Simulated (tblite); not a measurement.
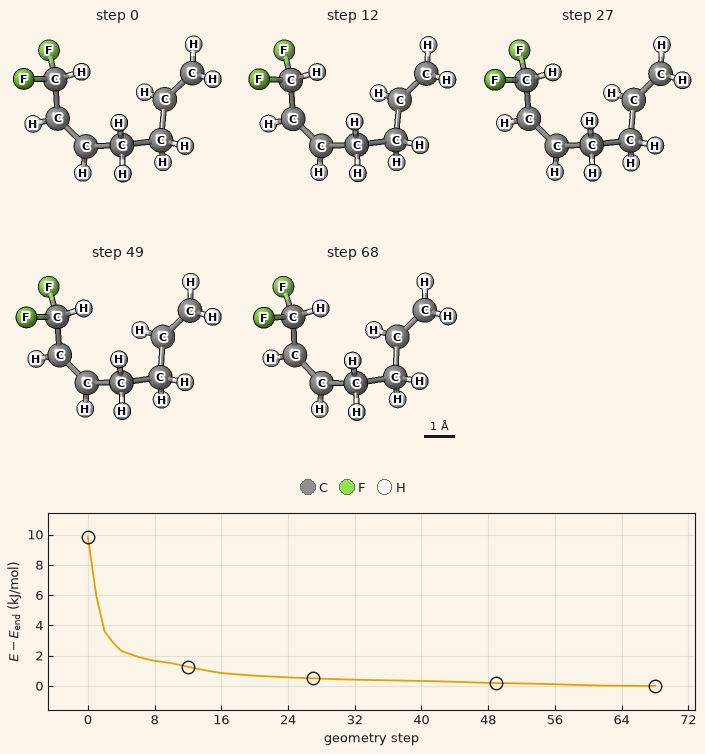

Frames of a relaxation of C$_{7}$H$_{10}$F$_{2}$, marked on the history of the run. Style: ball-and-stick. Shown face on.

The calculation used GFN2-xTB geometry optimisation, gas phase in tblite. 

### What happens along the run?

The largest move after the best rigid fit is that of an H atom, 0.25 Å. By element the largest moves are H 0.25 Å, F 0.20 Å, C 0.12 Å. Among the contacts that change: C–C 1.352 → 1.325 Å, C–C 1.520 → 1.496 Å, C–H 1.106 → 1.092 Å, C–C 1.503 → 1.493 Å. Bond angles that change, for instance: H–C–H 104.3° → 108.0°, C–C–C 113.9° → 110.9°, C–C–H 118.0° → 121.0°. Over 68 geometry steps the energy falls by 9.86 kJ/mol. From step 0 to 12: an H atom moves most (0.06 Å), energy −8.60 kJ/mol. From step 12 to 27: an H atom moves most (0.08 Å), energy −0.76 kJ/mol. From step 27 to 49: an H atom moves most (0.08 Å), energy −0.31 kJ/mol. From step 49 to 68: an F atom moves most (0.09 Å), energy −0.19 kJ/mol.

Run time: the GFN2-xTB geometry optimisation behind this (19 atoms in its input) took 0.7 s of wall time on one thread of Arm Neoverse N1, with a peak memory of 0.18 GiB. The host was shared with other jobs, which can slow a run.
